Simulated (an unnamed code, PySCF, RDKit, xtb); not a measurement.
**SnGeNH: from the formula to a structure**

Given the formula SnGeNH and nothing else, which arrangement of the atoms is the most stable in the gas at 298.15 K, and what are its properties?

The funnel: GFN2-xTB relaxations, single points with a density functional, relaxations at B3LYP-D3(BJ)/def2-SVP, harmonic vibrations, and a last energy at a higher level. All values are calculated.

6 further runs of the same task are left out: 6 set aside as unsound or not needed.

### Step 1. Drawing up candidates

A program enumerates the bonding patterns with one Lewis structure each (two rings at most, one unusual centre or charged pair), with their diastereomers. O–O, O–halogen and N–halogen bonds and N–N–N chains are not drawn. That gives 10 candidates.

```tsv
label	SMILES	spin
c004	[NH]=[Ge]=[Sn]	singlet
c026	[NH]=[Sn]=[Ge]	singlet
c186	[NH]=[Sn]=[Ge]	triplet
c312	[N]#[Sn][GeH]	triplet
c390	[N]#[Ge][SnH]	singlet
c498	[NH]=[Ge]=[Sn]	triplet
c521	[N]1=[Sn]=[GeH]1	singlet
c732	[N]1=[Ge]=[SnH]1	singlet
c911	[N]#[Sn][GeH]	singlet
c942	[N]#[Ge][SnH]	triplet
```

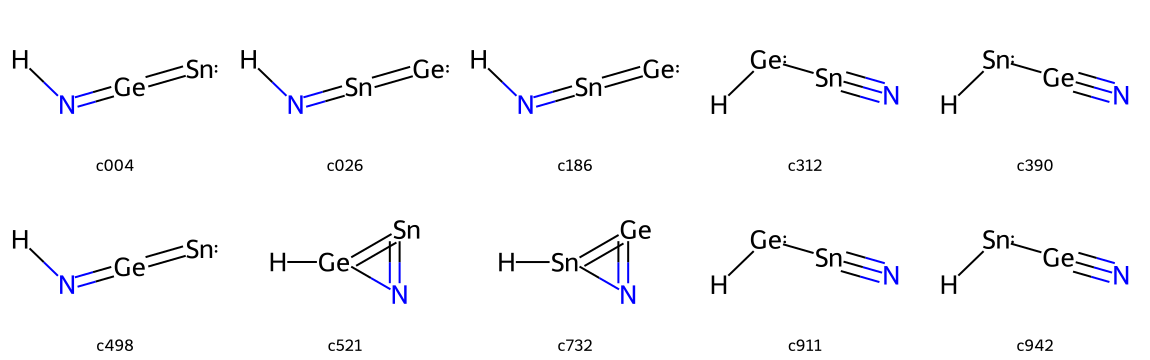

Structural formulas of the candidates.

Candidates are built by distance geometry, with a force field where one applies, in up to four conformers (letters a to d). 16 starts with atoms placed at random are added, to find patterns that the rules miss.

### Step 2. Search with GFN2-xTB

All 30 starts are relaxed the same way. One of them, c026a (enumerated, embedded by distance geometry and UFF), in full:

start.xyz reads:

```xyz
4
c026a
Ge     0.491957     3.459425    -0.573459
N     -3.024751     3.553902     1.740408
Sn    -1.497218     3.516728     0.665180
H     -3.914514     3.173490     1.386559
```

The run is started by

```console
$ xtb start.xyz --gfn 2 --opt
```

What it wrote, shortened:

```text
* xtb version 6.7.1
[...]
          :  # basis functions                  25          :
[...]
          :  # electrons                        14          :
[...]
          :  Hamiltonian                  GFN2-xTB          :
[...]
          :  net charge                          0          :
          :  unpaired electrons                  0          :
[...]
   *** convergence criteria satisfied after 23 iterations ***
[...]
   *** GEOMETRY OPTIMIZATION CONVERGED AFTER 13 ITERATIONS ***
[...]
   *** convergence criteria satisfied after 3 iterations ***
[...]
         ::                     SUMMARY                     ::
         :::::::::::::::::::::::::::::::::::::::::::::::::::::
         :: total energy              -7.379901394915 Eh    ::
         :: gradient norm              0.000692494274 Eh/a0 ::
         :: HOMO-LUMO gap              0.016435543090 eV    ::
         ::.................................................::
         :: SCC energy                -7.415996049404 Eh    ::
         :: -> isotropic ES            0.010526012127 Eh    ::
         :: -> anisotropic ES          0.005104523303 Eh    ::
         :: -> anisotropic XC         -0.000306345997 Eh    ::
         :: -> dispersion             -0.002532487489 Eh    ::
         :: repulsion energy           0.036094654489 Eh    ::
         :: add. restraining           0.000000000000 Eh    ::
         :: total charge               0.000000000000 e     ::
         :::::::::::::::::::::::::::::::::::::::::::::::::::::
[...]
         7        1.1576           -0.2892071              -7.8697 (HOMO)
         8        0.8424           -0.2886031              -7.8533 (LUMO)
[...]
     #   Z          covCN         q      C6AA      α(0)
     1  32          0.957     0.105   286.076    36.171
     2   7          1.690    -0.421    31.776     8.330
     3  50          1.787     0.171   461.809    46.176
     4   1          0.861     0.144     1.440     1.879
[...]
     #   Z sym  total        # sym  WBO       # sym  WBO       # sym  WBO
 ---------------------------------------------------------------------------
     1  32      1.072 --     3      0.747     2      0.314
     2   7      3.151 --     3      1.895     4      0.942     1      0.314
     3  50      2.664 --     2      1.895     1      0.747
     4   1      0.976 --     2      0.942
 ---------------------------------------------------------------------------
[...]
molecular dipole:
                 x           y           z       tot (Debye)
 q only:        0.854      -0.106      -0.748
   full:        0.463      -0.456      -1.262       3.608
molecular quadrupole (traceless):
[...]
          | TOTAL ENERGY               -7.379901394915 Eh   |
          | GRADIENT NORM               0.000692494274 Eh/α |
          | HOMO-LUMO GAP               0.016435543090 eV   |
           -------------------------------------------------
[...]
```

### Step 3. Distinct minima at GFN2-xTB

30 of the 30 relaxations converged; 17 ended on a minimum already found. 13 distinct structures remain:

```tsv
label	start	SMILES after	spin	energy (kcal/mol)	note
c119	random and drawn	[Ge][N][SnH] ‡	singlet	0.0	
c774	random	[NH]1[Ge][Sn]1 ‡	singlet	14.3	
c484	random and drawn	[GeH][N][Sn] ‡	singlet	15.1	
c498b	drawn	[NH]1[Ge][Sn]1 ‡	triplet	42.6	bonds changed
c004a	drawn	[NH]=[Ge]=[Sn]	singlet	46.3	
c498a	drawn	[NH]=[Ge]=[Sn]	triplet	49.1	
c390a	drawn	[N]#[Ge][SnH]	singlet	49.7	
c026a	drawn	[NH]=[Sn]=[Ge]	singlet	72.2	
c942a	drawn	[N]1[Ge][SnH]1 ‡	triplet	73.6	bonds changed
c186b	drawn	[NH]=[Sn]=[Ge]	triplet	73.9	
c937	random and drawn	[N]#[Sn][GeH]	singlet	80.0	
c942b	drawn	[N]#[Ge][SnH]	triplet	87.7	
c312b	drawn	[N]#[Sn][GeH]	triplet	108.7
```

‡ marks the bonded skeleton alone, with all bonds drawn single: no Lewis structure was assigned that passes a check against the bond lengths.

GFN2-xTB has no spin polarisation, so it can't rank spin states and is rough for open shells.

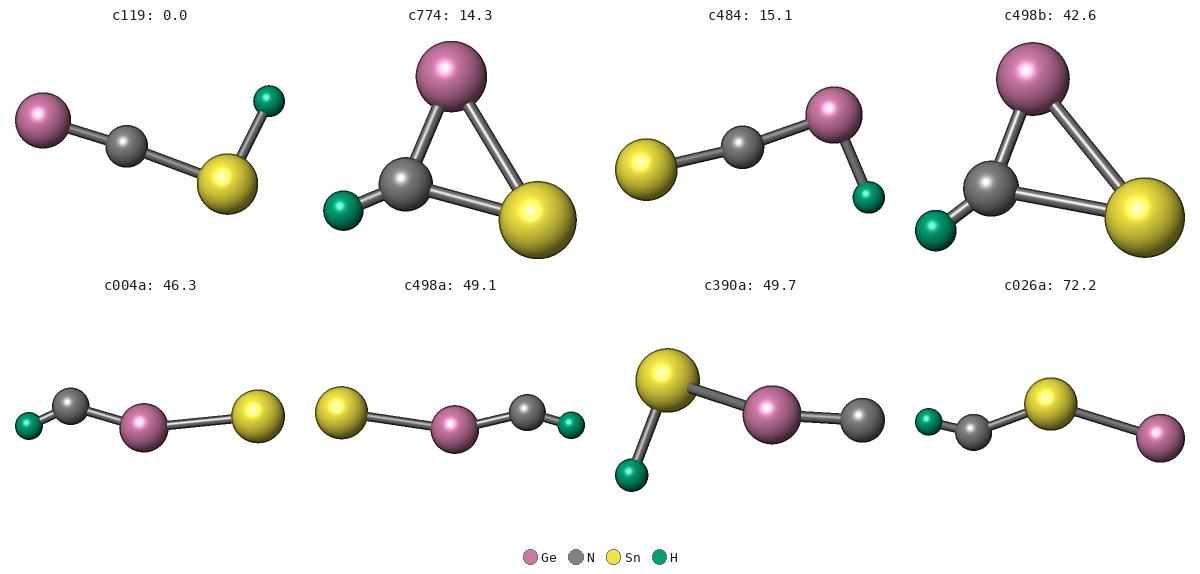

The 8 lowest minima that did not fall apart, with their GFN2-xTB energies in kcal/mol.

### Step 4. Single points on the low minima

A choice of the minima (the low ones first, few conformers of a pattern, up to a cap) and the lowest that fell apart get a single point at r2SCAN-D4/def2-SVP on the tight-binding geometry, and one at HF/STO-3G for comparison. The lowest singlets are also tried as triplets at the same geometry (label ending in t). The first, c119:

input.yaml reads:

```yaml
crystal:
  periodic: [false, false, false]
  atoms:
    - {symbol: Ge, position_ang: [0.033232, 0.146066, 1.737972]}
    - {symbol: N, position_ang: [-0.003972, -0.010680, 0.088966]}
    - {symbol: Sn, position_ang: [-0.120223, -0.305402, -1.923382]}
    - {symbol: H, position_ang: [0.912243, 1.171675, -2.368265]}
basis:
  gaussian:
    orbitals: def2-SVP
hamiltonian:
  xc: {name: r2SCAN}
  dispersion: d4
scf:
  lower_state_search: off
```

The run is started by

```console
$ dft run input.yaml --threads 1 --pin off --max-ram 2610MiB --events-out events.jsonl --progress --plain --runs-dir runs
```

What it wrote, shortened:

```text
Warning: RAYON_NUM_THREADS=1 ignored (pool sized by the plan → 1); use --threads N
Functional definition: r2SCAN
  name "r2SCAN"
[...]
872 factors; their error is unknown
[...]
mean field -63847.95339821 eV, -2346.3690096871 hartree, gradient 6.3e-6 eV, S^2 0.000000; 0 other end points of the search recorded, 0 dependent functions left out
reference -63847.95340751 eV, -2346.3690100288 hartree; 31, 31 occupied and 46, 46 virtual orbitals, 872 factors
Total energy: -63847.97881142 eV, -2346.3699436053 hartree
Checks for a lower state left out: stability, starts, cluster_reference, orbital_swaps, neighbouring_geometries, increment
```

It took 2.1 s on 1 thread of Arm Neoverse V1, shared host.

Relative energies in kcal/mol, each column from its lowest structure that stays in one piece:

```tsv
label	SMILES	spin	GFN2-xTB	HF/STO-3G	r2SCAN-D4/def2-SVP
c774	[NH]1[Ge][Sn]1 ‡	singlet	14.3	0.0	0.0
c119	[Ge][N][SnH] ‡	singlet	0.0	9.4	15.8
c498b	[NH]1[Ge][Sn]1 ‡	triplet	42.6	22.4	16.4
c484	[GeH][N][Sn] ‡	singlet	15.1	30.8	24.6
c498a	[NH]=[Ge]=[Sn]	triplet	49.1	39.7	27.5
c119t	[Ge][N][SnH] ‡	triplet	–	–	52.3
c484t	[GeH][N][Sn] ‡	triplet	–	–	54.5
```

‡ marks the bonded skeleton alone, with all bonds drawn single: no Lewis structure was assigned that passes a check against the bond lengths.

### Step 5. A second chance for lost patterns

Some ordinary bonding patterns rearranged or fell apart under GFN2-xTB. Their starts are relaxed at r2SCAN-D4/def2-SVP instead (label ending in r). The first, c521ar:

input.yaml reads:

```yaml
crystal:
  periodic: [false, false, false]
  atoms:
    - {symbol: Ge, position_ang: [-1.702393, 4.004428, 0.935860]}
    - {symbol: N, position_ang: [-2.507589, 2.571995, -0.111279]}
    - {symbol: Sn, position_ang: [-3.035650, 2.150703, 1.639447]}
    - {symbol: H, position_ang: [-0.742244, 5.038505, 0.751166]}
basis:
  gaussian:
    orbitals: def2-SVP
hamiltonian:
  xc: {name: r2SCAN}
  dispersion: d4
scf:
  lower_state_search: off
relax:
  f_tol: 0.01
```

The run is started by

```console
$ dft run input.yaml --threads 1 --pin off --max-ram 2610MiB --events-out events.jsonl --progress --plain --runs-dir runs
```

What it wrote, shortened:

```text
Warning: RAYON_NUM_THREADS=1 ignored (pool sized by the plan → 1); use --threads N
[...]
[... 2 set-up lines as earlier in the session ...]
[...]
872 factors; their error is unknown
[...]
mean field -63845.55385276 eV, -2346.2808280183 hartree, gradient 3.0e-6 eV, S^2 0.000000; 0 other end points of the search recorded, 0 dependent functions left out
[...]
reference -63845.55386120 eV, -2346.2808283283 hartree; 31, 31 occupied and 46, 46 virtual orbitals, 872 factors
relax step   1: F+E_penalty+E_count = -63845.57695699 eV  Δ(F+E_penalty+E_count) = +0.000e0 eV  max|allowed force component| = 5.651e0 eV/Å  Δτ_max = 0.0000 Å  (19 SCF iters, accepted)
[...]
relax step   6: F+E_penalty+E_count = -63847.07674499 eV  Δ(F+E_penalty+E_count) = -1.101e-2 eV  max|allowed force component| = 3.428e-2 eV/Å  Δτ_max = 0.0644 Å  (21 SCF iters, accepted)
[...]
relax step   7: F+E_penalty+E_count = -63847.07688123 eV  Δ(F+E_penalty+E_count) = -1.362e-4 eV  max|allowed force component| = 2.588e-3 eV/Å  Δτ_max = 0.0058 Å  (22 SCF iters, accepted)
Total energy: -63847.07688991 eV, -2346.3367986011 hartree
Atom 0 at    -1.656812     4.007717     1.244144 Å, force     0.001787     0.001750    -0.001107 eV/Å
Atom 1 at    -2.310658     2.826629    -0.000495 Å, force    -0.001909    -0.002153     0.002588 eV/Å
Atom 2 at    -3.235351     1.938570     1.583686 Å, force     0.000861     0.000823    -0.002565 eV/Å
Atom 3 at    -0.785055     4.992715     0.387859 Å, force    -0.000740    -0.000419     0.001084 eV/Å
Dipole moment:    -0.253164    -0.252813     0.392258 e Å
Checks for a lower state left out: stability, starts, cluster_reference, orbital_swaps, neighbouring_geometries, increment
```

It took 22 s on 1 thread of Arm Neoverse V1, shared host.

Energies at r2SCAN-D4/def2-SVP after that relaxation, from the lowest structure of the screen (which was not relaxed at this level):

```tsv
label	SMILES	spin	energy (kcal/mol)
c521ar	[N]1[GeH][Sn]1 ‡	singlet	36.6
```

‡ marks the bonded skeleton alone, with all bonds drawn single: no Lewis structure was assigned that passes a check against the bond lengths.

### Step 6. Relaxing the best candidates

3 candidates are relaxed at B3LYP-D3(BJ)/def2-SVP (chosen among the lowest in one piece, with other spins of them). The first, c774:

input.yaml reads:

```yaml
crystal:
  periodic: [false, false, false]
  atoms:
    - {symbol: Ge, position_ang: [1.067726, 0.596707, -0.831488]}
    - {symbol: "N", position_ang: [-0.546597, -0.175234, -1.007290]}
    - {symbol: Sn, position_ang: [-0.924584, 0.604547, 0.864491]}
    - {symbol: H, position_ang: [-0.996236, -0.725750, -1.723274]}
basis:
  gaussian:
    orbitals: def2-SVP
hamiltonian:
  xc: {name: B3LYP}
  dispersion: d3bj
scf:
  lower_state_search: off
relax:
  f_tol: 0.003
```

The run is started by

```console
$ dft run input.yaml --threads 1 --pin off --max-ram 2610MiB --events-out events.jsonl --progress --plain --runs-dir runs
```

What it wrote, shortened:

```text
Warning: RAYON_NUM_THREADS=1 ignored (pool sized by the plan → 1); use --threads N
[...]
Functional definition: B3LYP
  name "B3LYP"
[...]
926 factors; integrals over basis functions are off by at most 2.2e-4 eV
[...]
mean field -63850.69036671 eV, -2346.4695914242 hartree, gradient 4.9e-6 eV, S^2 0.000000; 0 other end points of the search recorded, 0 dependent functions left out
[...]
reference -63850.69056606 eV, -2346.4695987503 hartree; 31, 31 occupied and 46, 46 virtual orbitals, 926 factors
relax step   1: F+E_penalty+E_count = -63850.91997030 eV  Δ(F+E_penalty+E_count) = +0.000e0 eV  max|allowed force component| = 1.646e0 eV/Å  Δτ_max = 0.0000 Å  (15 SCF iters, accepted)
[...]
relax step   6: F+E_penalty+E_count = -63851.02430420 eV  Δ(F+E_penalty+E_count) = -3.736e-6 eV  max|allowed force component| = 4.126e-3 eV/Å  Δτ_max = 0.0006 Å  (12 SCF iters, accepted)
[...]
relax step   7: F+E_penalty+E_count = -63851.02430452 eV  Δ(F+E_penalty+E_count) = -3.183e-7 eV  max|allowed force component| = 1.274e-3 eV/Å  Δτ_max = 0.0004 Å  (10 SCF iters, accepted)
Total energy: -63851.02450510 eV, -2346.4818707837 hartree
Atom 0 at     1.125840     0.597114    -0.879938 Å, force    -0.000221    -0.000284     0.000208 eV/Å
Atom 1 at    -0.539039    -0.169605    -1.001392 Å, force    -0.000098     0.000681    -0.001274 eV/Å
Atom 2 at    -0.982103     0.599403     0.902529 Å, force     0.000045     0.000001     0.000518 eV/Å
Atom 3 at    -1.004389    -0.726641    -1.718761 Å, force     0.000274    -0.000398     0.000547 eV/Å
Dipole moment:    -0.155982    -0.072247    -0.012671 e Å
Checks for a lower state left out: stability, starts, cluster_reference, orbital_swaps, neighbouring_geometries, increment
```

It took 20 s on 1 thread of Arm Neoverse V1, shared host.

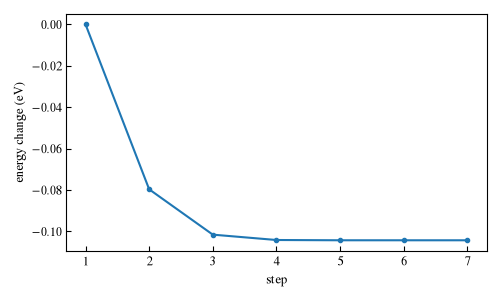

Energy along the run, all evaluated steps.

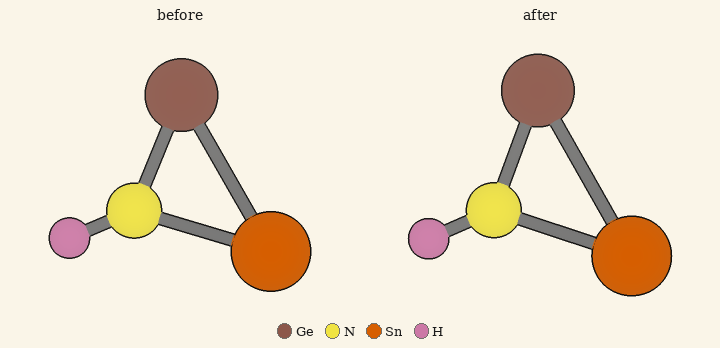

Before and after, at one scale.

After the run. Bond lengths: Ge1–N2 1.837 Å, Ge1–Sn3 2.761 Å, N2–Sn3 2.101 Å, N2–H4 1.021 Å. Angles: Ge1–N2–Sn3 88.8°, N2–Ge1–Sn3 49.5°, Ge1–Sn3–N2 41.7°, Ge1–N2–H4 133.4°, Sn3–N2–H4 137.8°.

### Step 7. After refinement

```tsv
label	spin	r2SCAN-D4/def2-SVP (kcal/mol)	B3LYP-D3(BJ)/def2-SVP, relaxed (kcal/mol)	time
c774	singlet	0.0	0.0	20 s
c119	singlet	15.8	14.6	20 s
c498b	triplet	16.4	18.7	65 s
```

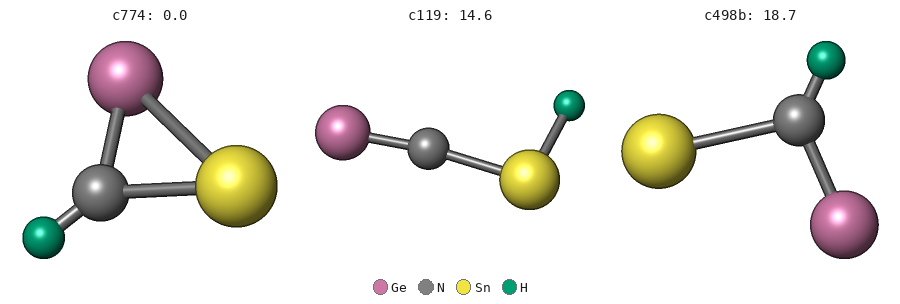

The relaxed structures, with energies at B3LYP-D3(BJ)/def2-SVP in kcal/mol.

### Step 8. Vibrations and thermal terms

The lowest few in one piece go on as finalists. Harmonic vibrations at B3LYP-D3(BJ)/def2-SVP test each finalist and give the zero-point energy and the thermal terms. The first, c774:

input.yaml reads:

```yaml
crystal:
  periodic: [false, false, false]
  atoms:
    - {symbol: Ge, position_ang: [1.125840, 0.597114, -0.879938]}
    - {symbol: "N", position_ang: [-0.539039, -0.169605, -1.001392]}
    - {symbol: Sn, position_ang: [-0.982103, 0.599403, 0.902529]}
    - {symbol: H, position_ang: [-1.004389, -0.726641, -1.718761]}
basis:
  gaussian:
    orbitals: def2-SVP
hamiltonian:
  xc: {name: B3LYP}
  dispersion: d3bj
scf:
  lower_state_search: "off"
phonons: {}
```

The run is started by

```console
$ dft run input.yaml --threads 1 --pin off --max-ram 2610MiB --events-out events.jsonl --progress --plain --runs-dir runs
```

What it wrote, shortened:

```text
Warning: RAYON_NUM_THREADS=1 ignored (pool sized by the plan → 1); use --threads N
[... 2 set-up lines as earlier in the session ...]
[...]
925 factors; integrals over basis functions are off by at most 2.3e-4 eV
[...]
mean field -63850.79557062 eV, -2346.4734575965 hartree, gradient 4.2e-6 eV, S^2 0.000000; 0 other end points of the search recorded, 0 dependent functions left out
[...]
reference -63850.79577109 eV, -2346.4734649638 hartree; 31, 31 occupied and 46, 46 virtual orbitals, 925 factors
[...]
925 factors; integrals over basis functions are off by at most 2.3e-4 eV
mean field -63850.79552624 eV, -2346.4734559657 hartree, gradient 1.3e-6 eV, S^2 0.000000; 0 other end points of the search recorded, 0 dependent functions left out
[...]
reference -63850.79572674 eV, -2346.4734633338 hartree; 31, 31 occupied and 46, 46 virtual orbitals, 925 factors
[...]
925 factors; integrals over basis functions are off by at most 2.3e-4 eV
[...]
mean field -63850.79552222 eV, -2346.4734558180 hartree, gradient 1.9e-6 eV, S^2 0.000000; 0 other end points of the search recorded, 0 dependent functions left out
[...]
reference -63850.79572278 eV, -2346.4734631884 hartree; 31, 31 occupied and 46, 46 virtual orbitals, 925 factors
Total energy: -63851.02450239 eV, -2346.4818706840 hartree
Atom 0 at     1.125840     0.597114    -0.879938 Å, force    -0.000215    -0.000282     0.000206 eV/Å
Atom 1 at    -0.539039    -0.169605    -1.001392 Å, force    -0.000110     0.000663    -0.001295 eV/Å
Atom 2 at    -0.982103     0.599403     0.902529 Å, force     0.000041     0.000005     0.000529 eV/Å
Atom 3 at    -1.004389    -0.726641    -1.718761 Å, force     0.000284    -0.000386     0.000560 eV/Å
Dipole moment:    -0.155981    -0.072247    -0.012671 e Å
Vibrations: 197.56 499.08 599.67 685.13 867.26 3531.97 cm⁻¹, zero-point energy 0.395551 eV
Checks for a lower state left out: stability, starts, cluster_reference, orbital_swaps, neighbouring_geometries, increment
```

It took 62 s on 1 thread of Arm Neoverse V1, shared host.

### Step 9. Thermal terms of the finalists

At 298.15 K and 1 atm, ideal gas, rigid rotor and harmonic oscillator:

```tsv
label	SMILES	spin	point group	lowest mode (cm⁻¹)	zero-point (kcal/mol)	G − E (kcal/mol)
c774	[NH]1[Ge][Sn]1 ‡	singlet	Cs	198	9.1	-9.4
c119	[Ge][N][SnH] ‡	singlet	Cs	97	5.5	-13.6
c498b	[NH]1[Ge][Sn]1 ‡	triplet	Cs	86	8.4	-11.3
```

‡ marks the bonded skeleton alone, with all bonds drawn single: no Lewis structure was assigned that passes a check against the bond lengths.

### Step 10. Last filter: a higher level

Each finalist gets a single point at CCSD(T)/def2-TZVPP.

c774, CCSD(T)/def2-TZVPP:

input.yaml reads:

```yaml
crystal:
  periodic: [false, false, false]
  atoms:
    - symbol: Ge
      position_ang: [1.125840, 0.597114, -0.879938]
    - symbol: N
      position_ang: [-0.539039, -0.169605, -1.001392]
    - symbol: Sn
      position_ang: [-0.982103, 0.599403, 0.902529]
    - symbol: H
      position_ang: [-1.004389, -0.726641, -1.718761]
basis:
  gaussian:
    orbitals: def2-TZVPP
correlation:
  method: ccsd_t
  frozen_orbitals: {Ge: 9, H: 0, Sn: 4, "N": 1}
total_charge: 0
```

The run is started by

```console
$ dft run input.yaml --threads 1 --pin off --max-ram 2610MiB --events-out events.jsonl --progress --plain --runs-dir runs
```

What it wrote, shortened:

```text
Warning: RAYON_NUM_THREADS=1 ignored (pool sized by the plan → 1); use --threads N
Functional definition: HF
  name "HF"
[...]
1077 factors; integrals over basis functions are off by at most 7.8e-4 eV
[...]
mean field -63777.14402958 eV, -2343.7668133862 hartree, gradient 2.4e-6 eV, S^2 0.000000; 1 other end points of the search recorded, 0 dependent functions left out; unrestricted orbitals would lower it
14 core orbitals not correlated: weight in the atoms' cores, before any rotation towards them, 1.000 or more for the frozen orbitals, at most 0.000 for the correlated occupied ones
reference -63777.14402958 eV, -2343.7668133862 hartree; 17, 17 occupied and 112, 112 virtual orbitals, 1077 factors
second order -20.37720153 eV of doubles, -0.00000000 eV of singles
cycle   1  -19.25619504 eV  change     1.1e0 eV  update   1.5e-1
[...]
cycle  10  -20.06278051 eV  change    3.4e-5 eV  update   4.2e-5
perturbative correction -0.94799790 eV, -0.0348382802 hartree
Total energy: -63798.15480799 eV, -2344.5389452510 hartree
```

It took 74 s on 1 thread of Arm Neoverse V1, shared host; peak memory 0.97 GiB.

### Step 11. c119 at CCSD(T)/def2-TZVPP

input.yaml reads:

```yaml
crystal:
  periodic: [false, false, false]
  atoms:
    - {symbol: Ge, position_ang: [0.014850, 0.121020, 1.765537]}
    - {symbol: "N", position_ang: [0.024706, 0.031006, 0.088038]}
    - {symbol: Sn, position_ang: [-0.111163, -0.293454, -1.943881]}
    - {symbol: H, position_ang: [0.892887, 1.143088, -2.374403]}
basis:
  gaussian:
    orbitals: def2-TZVPP
correlation:
  method: ccsd_t
  frozen_orbitals: {Ge: 9, H: 0, Sn: 4, "N": 1}
```

The run is started by

```console
$ dft run input.yaml --threads 1 --pin off --max-ram 2610MiB --events-out events.jsonl --progress --plain --runs-dir runs
```

What it wrote, shortened:

```text
Warning: RAYON_NUM_THREADS=1 ignored (pool sized by the plan → 1); use --threads N
[... 2 set-up lines as earlier in the session ...]
[...]
1075 factors; integrals over basis functions are off by at most 8.7e-4 eV
[...]
mean field -63776.62233752 eV, -2343.7476415567 hartree, gradient 2.1e-6 eV, S^2 0.000000; 0 other end points of the search recorded, 0 dependent functions left out; unrestricted orbitals would lower it
14 core orbitals not correlated: weight in the atoms' cores, before any rotation towards them, 1.000 or more for the frozen orbitals, at most 0.000 for the correlated occupied ones
reference -63776.62233752 eV, -2343.7476415567 hartree; 17, 17 occupied and 112, 112 virtual orbitals, 1075 factors
second order -20.38568103 eV of doubles, -0.00000000 eV of singles
cycle   1  -19.03563242 eV  change     1.4e0 eV  update   1.7e-1
[...]
cycle  11  -19.98556781 eV  change    3.1e-5 eV  update   2.4e-5
perturbative correction -0.94114430 eV, -0.0345864152 hartree
Total energy: -63797.54904964 eV, -2344.5166840423 hartree
```

It took 30 s on 1 thread of Arm Neoverse V1, shared host; peak memory 0.71 GiB.

For c774, c119 the log finds that unrestricted Hartree-Fock orbitals lie lower, a sign to watch the closed-shell reference there.

[end of part 1 of 2]
